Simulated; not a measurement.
# LiF in AlN: predicting the transmission of holes through a thicker layer

**Method.** Plane waves with PAW datasets, r2SCAN. A layer of LiF (rock salt 001) is set into AlN (rock salt 001), which serves as both leads, on a net of side 2.878 Å (strains of 0.0 and 0.0 % against typed lattice constants near PBE's; against this functional's own they differ, even in sign), with spacings from relaxations of each crystal; the joins are as laid, not relaxed. T is the transmission of one spin for holes 0.15 eV into the lead's valence band (from the first grid energy with a channel), at the zone centre across the current, summed over the channels open there; d is the cell's length less the lead's stretch. The valence offset, layer less lead, is −6.37 eV between the band edges, whatever their valley.

Runs in hand:

```tsv
stack (planes)	d (Å)	T
AlN 9 / LiF 2	3.96	3.48e−4
AlN 9 / LiF 4	7.90	2.72e−7
AlN 9 / LiF 6	11.84	2.47e−10
```

**Question.** A further stack, AlN 9 / LiF 8, has d = 15.77 Å. Fit T ∝ exp(−βd) to the rows shown and predict its T.

Working: Take y = ln T: −7.96, −15.12 and −22.12. The means are d = 7.90 Å and y = −15.07; Σ(Δd Δy) = −55.79 and Σ(Δd)² = 31.05, so the slope is −1.797 Å⁻¹ (β = 1.797 Å⁻¹). At d = 15.77 Å, y = −15.07 − 1.797 × 7.87 = −29.21, or T = 2.07e−13.

**The withheld run.** The run gave T = 2.22e−13. The prediction is 0.929 times that, a miss under 10 %.

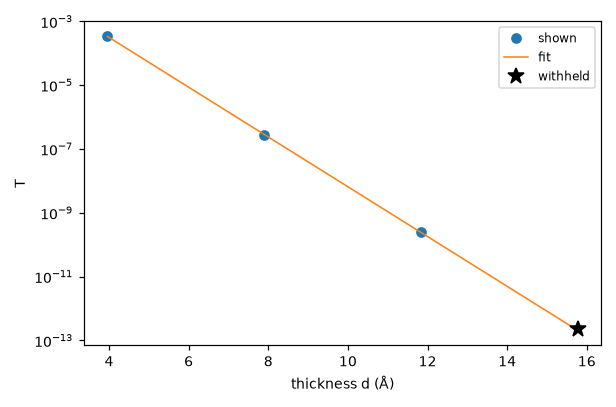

Fit and withheld run.

Caveats: The energy is tied to a grid of 0.11 eV, and to each cell's own Fermi level, so its depth in the band drifts by up to a step between stacks, which bends ln T. Semilocal functionals make gaps too small, often by an eV or more, which enters masses, offsets and β. No spin-orbit coupling. Series are chosen for lead steps under 40 meV (30 for wells), a barrier that blocks and a steady trend in the rows shown; the data set holds 236 series of this kind, and not all pass.

Measured cost of this study's runs, whether or not they are used above (r2SCAN), all on 4 threads of Arm Neoverse V2, shared host:

| run | formula | atoms | k-mesh | cutoff | runs | wall time |
| --- | --- | --- | --- | --- | --- | --- |
| cell relaxation | AlN | 4 | 8×8×6 | 500 eV | 1 | 4 s |
| SCF and bands | AlN | 4 | 8×8×6 | 500 eV | 1 | 2.6 s |
| cell relaxation | LiF | 4 | 8×8×6 | 500 eV | 1 | 5 s |
| SCF and bands | LiF | 4 | 8×8×6 | 500 eV | 1 | 2.4 s |
| SCF and transmission | Li2Al9N9F2 | 22 | 8×8×1 | 500 eV | 1 | 12 s |
| SCF and transmission | Li4Al9N9F4 | 26 | 8×8×1 | 500 eV | 1 | 17 s |
| SCF and transmission | Li2Al3N3F2 | 30 | 8×8×1 | 500 eV | 1 | 24 s |
| SCF, transmission and DOS | Li8Al9N9F8 | 34 | 8×8×1 | 500 eV | 2 | 29 to 31 s each |
| align-bands (post-processing) | Li8Al9N9F8 | 34 | – | – | 1 | 0.07 s |
| relaxation of atoms | Li8Al9N9F8 | 34 | 8×8×1 | 500 eV | 1 | 88 s |

[Logs are printed without paths, hosts, clocks, repeated set-up lines and the standing remarks that a program may print on its own settings, such as how far it seeks lower states.]
